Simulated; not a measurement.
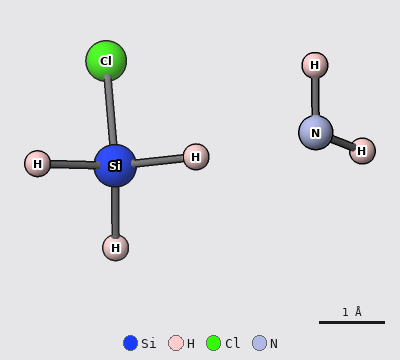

SiNH5Cl (multiplicity 2), before the relaxation. A ball-and-stick model, seen at a tilt.

The run was meant to prepare an end point of a later path (reaction) calculation, from a guessed geometry; whether the relaxed structure still is that end point isn't judged here.

The calculation used an electronic-structure code, UKS revPBE-D4/6-31G*.

Input file:
```yaml
crystal:
  periodic: [false, false, false]
  atoms:
    - { symbol: Si, position_ang: [-0.039345, 0.003513, -0.126796] }
    - { symbol: H, position_ang: [-0.192045, 0.011657, 1.340118] }
    - { symbol: Cl, position_ang: [2.000695, -0.044387, -0.581833] }
    - { symbol: H, position_ang: [-0.62483, 1.243865, -0.726803] }
    - { symbol: H, position_ang: [-0.677132, -1.212984, -0.724951] }
    - { symbol: "N", position_ang: [-0.328418, 0.18287, 3.58947] }
    - { symbol: H, position_ang: [-0.11437, -0.811778, 3.826628] }
    - { symbol: H, position_ang: [0.608644, 0.627244, 3.702467] }
magnetization:
  spin_polarized: true
  initial_magnetization: 1
basis:
  gaussian: { orbitals: "6-31G*" }
hamiltonian:
  xc: revpbe
  dispersion: d4
relax:
  f_tol: 0.03
  max_steps: 50
```

Command:
```bash
dft run input.yaml --threads 2 --pin off --max-ram 3072MiB --backend cpu --events-out ev --progress --plain --runs-dir out
```

Where does the relaxation end?

Answer. After 37 accepted moves (41 points after the start) the energy has fallen by 21.6 kJ/mol. The largest force component goes from 0.45 to 0.017 eV/Å. The line search rejected the trial steps at points 3, 13, 19, 31 of the run, counted from 0. The forces were under the threshold at step 2 (counted from 0), but the run went on from there. The largest move after the best rigid fit is that of H2, 1.61 Å. By element the largest moves are H 1.61 Å, Cl 1.33 Å, N 1.31 Å, Si 0.72 Å. Some distances before and after: Cl3–N6 4.783 → 2.529 Å, Si1–N6 3.732 → 2.012 Å, Si1–Cl3 2.091 → 2.247 Å, Si1–H2 1.475 → 1.505 Å. New bonds form, among them: Si1–N6 (3.73 → 2.01 Å). Among the angles between lasting bonds that change: Cl3–Si1–H4 108.3° → 89.7°, Cl3–Si1–H5 108.1° → 119.2°, H2–Si1–Cl3 108.5° → 119.3°.

Final geometry:

```xyz
8

Si   -0.2578    0.1633    0.5438
H    -1.0181    1.3634    1.0413
Cl    1.9805    0.1216    0.7369
H    -0.1154    0.4881   -0.9327
H    -1.0153   -1.1363    0.4938
N     0.1725   -0.2586    2.4634
H     0.4431   -1.1954    2.7956
H     0.4436    0.4541    3.1561
```

After the run, drawn alike:

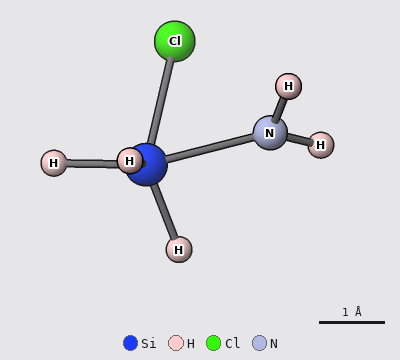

Limits of the set-up: the start holds two separate molecules, 2.3 Å apart at their closest, whose relative position is a soft coordinate.

Cost: the revPBE-D4/6-31G* relaxation behind this (8 atoms in its input) took 75 s of wall time on 2 threads of Arm Neoverse V1, with a peak memory of 0.16 GiB. The host was shared with other jobs. The program was a development build.
